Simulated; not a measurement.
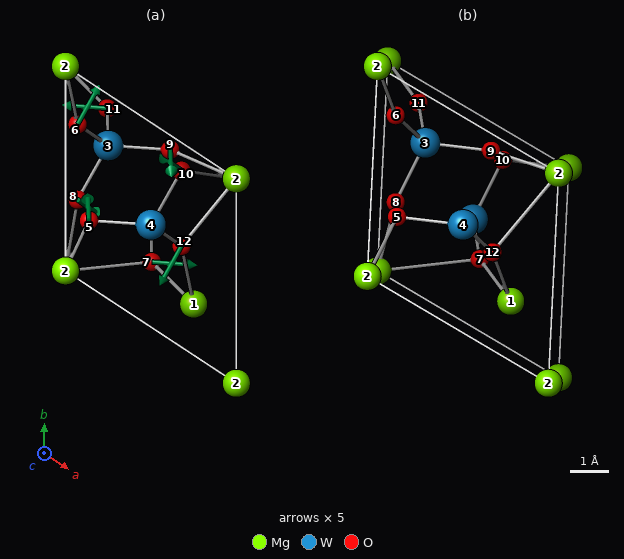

The structure of crystalline MgWO$_{4}$ (built on the zircon type) (coarse preliminary run) before (left) and after (right) a relaxation, at one scale. The green arrows give the displacements (the part carried along by the change of the cell is left out), magnified 5 times.

Style: ball-and-stick. Shown: the cell of the calculation, along the c axis.

Case: zircon type (I4_1/amd, No. 141).

All numbers below come from DFT PBE, scalar-relativistic, plane waves, PAW. Settings: plane-wave cutoff 420 eV; k-point mesh 4 × 4 × 4; occupations gaussian; smearing width 0.1 eV; no spin polarisation; cell and atoms relaxed; force threshold 0.04 eV/Å; at most 70 steps.

### What changed between the two?

After 7 accepted moves (9 points after the start) the energy has fallen by 4.907 eV per cell of the calculation. Largest force component: 7.2 eV/Å at the start, 0.0065 eV/Å at the end. The pressure goes from 45.99 to −0.01 GPa. The SCF was repeated twice at an unchanged geometry on a basis and grid sized afresh for the cell, which shifted the energy by 0.126 eV per cell of the calculation at most. The largest moves relative to the cell, 0.25 Å, are those of 8 atoms (O5, O6, O7, O8 and others). O5 goes along [0 1 −1]. W and Mg stay in place. The volume changes by +11.9 %, with a = b = c 5.690 → 5.894 Å (+3.6 %), α 106.9° → 109.8°, β 106.9° → 109.8°, γ 114.7° → 108.7°. Some distances before and after: Mg1–O11 2.333 → 2.774 Å, Mg1–O10 2.183 → 2.054 Å, W3–O11 1.663 → 1.790 Å. Bond angles that change, for instance: O5–Mg1–O7 156.9° → 142.9°, Mg1–O5–W4 150.2° → 162.1°, O6–W3–O8 97.4° → 107.1°. The space group stays I4_1/amd (No. 141). The run took 81 s on 1 thread of Arm Neoverse V1, on a shared host, peak memory 0.45 GiB.
